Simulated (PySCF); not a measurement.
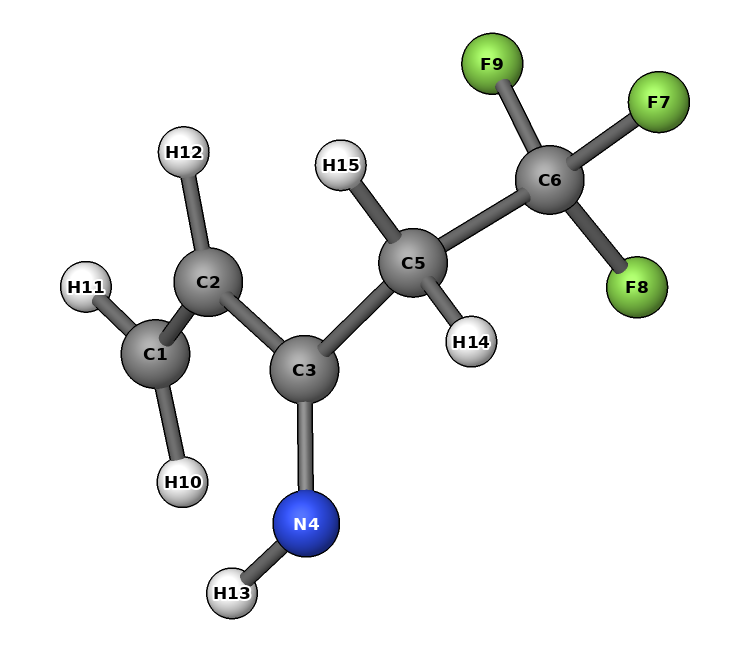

The questions are on isotropic NMR shieldings of the H atoms. Geometry: an end point of a reaction path computed with GFN2-xTB. Level of theory: GIAO PBE0/pcSseg-1 NMR shielding, non-relativistic, gas phase (PySCF 2.14.0).

Give the isotropic NMR shieldings of the H atoms atom by atom.

```
atom  σ (ppm)
 H10    25.57
 H11    25.86
 H12    25.07
 H13    20.15
 H14    28.39
 H15    28.58
```

The PBE0/pcSseg-1 NMR shielding run behind this (15 atoms in its input) took 37 s on one thread of Arm Neoverse V1, with a peak memory of 0.81 GiB. The host was shared with other jobs.
